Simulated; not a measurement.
# Where the states of amorphous Zn₄₀Hg₂₀Se₃₈S₂₂ lie

Amorphous Zn₄₀Hg₂₀Se₃₈S₂₂. The cell has 120 atoms. It was melted and quenched with a classical force field, then relaxed with the functional used here. Calculated with the PBE functional (a plane-wave cutoff of 420 eV and the Γ point alone). The curves show what each element contributes.

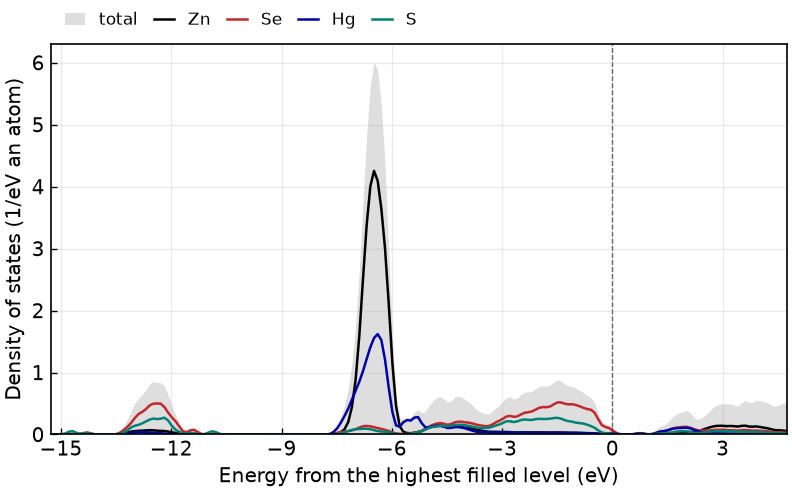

Filled and empty levels are 0.7 eV apart. Only the Γ point was run; other k-points may narrow this a little. The uppermost 1.5 eV of filled states are mostly Se p (about 65 %), then S p (25 %). Above the gap the curves fall short of the total, since atomic orbitals describe the empty states only in part. Gaps from PBE are as a rule too small. Spin–orbit coupling is left out. This cell is one sample of the disorder; single levels at the edges of the gap, and with them its width, differ from sample to sample.

The run (SCF and DOS, PBE, Zn20Hg10Se19S11, 120 atoms, k-mesh 1×1×1, cutoff 420 eV) took 63 s on 16 threads of Arm Neoverse V2, shared host.
